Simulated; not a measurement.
# Ligand exchange: Cd(CH3)F + H2S → Cd(CH3)(SH) + HF

Species: Cd(CH3)F, singlet; H2S (hydrogen sulfide) `S`, singlet; Cd(CH3)(SH), singlet; HF (hydrogen fluoride), singlet. The partners trade F for SH: Cd–F and H–SH bonds give way to Cd–SH and H–F.

Shapes, held fixed at every level: PBE0-D4/def2-TZVP. Programs: an electronic-structure code. Electronic energies: no zero-point or thermal term.

| level | kind | ΔE (kJ/mol) | less CCSD(T)/def2-TZVPP | core time (sum over the molecules) |
| --- | --- | --- | --- | --- |
| SPW92/def2-TZVPP | LDA | -42.1 | +0.4 | 6.5 s |
| r2SCAN-D4/def2-TZVPP | meta-GGA | -32.9 | +9.6 | 26 s |
| B3LYP-D4/def2-TZVPP | global hybrid | -32.0 | +10.5 | 22 s |
| r2SCAN0-D4/def2-TZVPP | global hybrid | -42.7 | -0.2 | 21 s |
| CCSD(T)/def2-SVP | coupled cluster or CI | -31.8 | +10.7 | 28 s |
| CCSD/def2-TZVPP | coupled cluster or CI | -40.9 | +1.6 | – |
| CCSD(T)/def2-TZVPP | coupled cluster or CI | -42.5 | 0.0 | 6.7 min |

The highest level, CCSD(T)/def2-TZVPP, gives ΔE = -42.5 kJ/mol; the levels span -42.7 to -31.8. The column of differences is taken from that level and isn't an error. No measured value is set beside it here. For atoms past krypton def2 sets carry core potentials with scalar relativity. Outer-core shells of Cd are correlated, in sets that cover them unevenly. Core time is wall time times threads, on shared x86 and Arm servers, and rough.

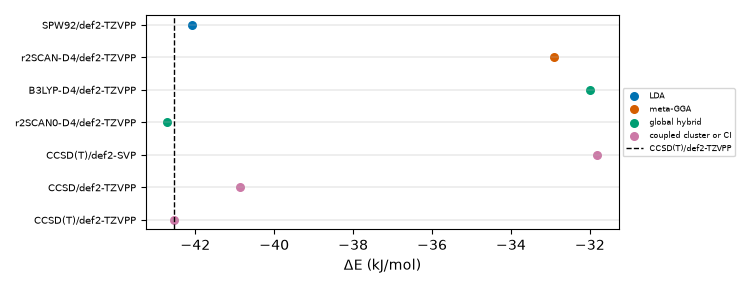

The values of the table, level by level.

Run times: 27 timed runs behind this (inputs of 2 to 7 atoms) took 0.15 s to 1.9 min of wall time each (median 1.2 s), on 2 threads (processor not recorded). Of these: B3LYP-D4/def2-TZVPP single point (4 runs), 0.25 to 7.5 s each; CCSD(T)/def2-TZVPP single point (4 runs), 0.25 s to 1.9 min each. The times give a sense of scale, and aren't a controlled comparison. The program was a development build.
